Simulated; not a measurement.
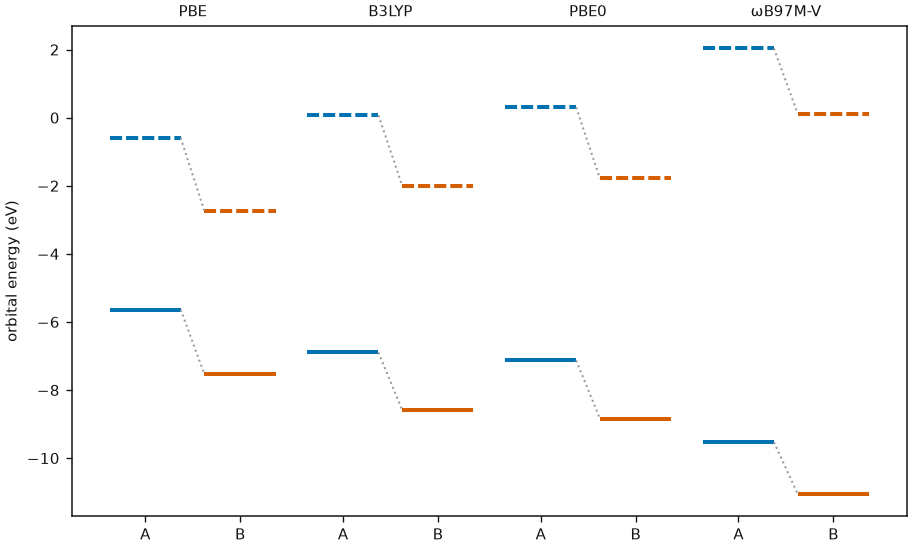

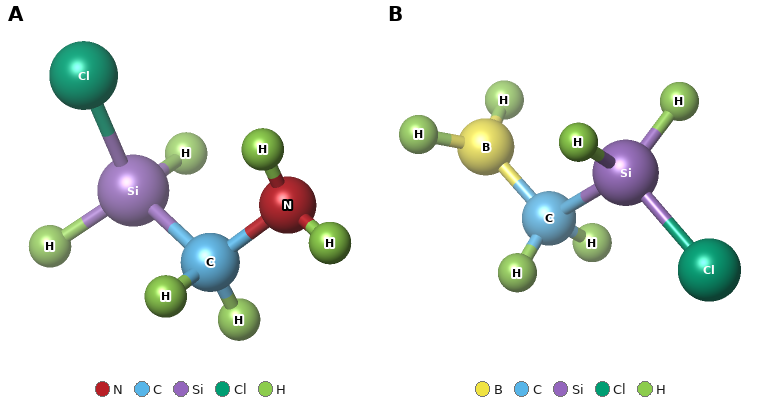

One change: A, CH₆ClNSi (SMILES NC[SiH2]Cl), becomes B, CH₆BClSi (SMILES BC[SiH2]Cl). NH₂ on C is replaced by BH₂. HOMO (solid) and LUMO (dashed) computed in def2-TZVPP at PBE0-D4/def2-TZVP geometries, both minima by their frequencies, gas phase. Empty levels above zero depend strongly on the basis.

What does the change do to HOMO and LUMO?

PBE: the HOMO falls by 1.90 eV, the LUMO falls by 2.16 eV, and the separation goes from 5.05 to 4.79 eV. B3LYP: the HOMO falls by 1.69 eV, the LUMO falls by 2.07 eV, and the separation goes from 6.96 to 6.59 eV. PBE0: the HOMO falls by 1.71 eV, the LUMO falls by 2.09 eV, and the separation goes from 7.43 to 7.05 eV. ωB97M-V: the HOMO falls by 1.52 eV, the LUMO falls by 1.92 eV, and the separation goes from 11.57 to 11.17 eV.

Do the functionals agree on the effect?

They agree on the direction for both levels; the HOMO shift lies between −1.90 and −1.52 eV and the LUMO shift between −2.16 and −1.92 eV, while the separations themselves differ by up to 6.5 eV between functionals.

Caveats: one conformer of each flexible molecule.
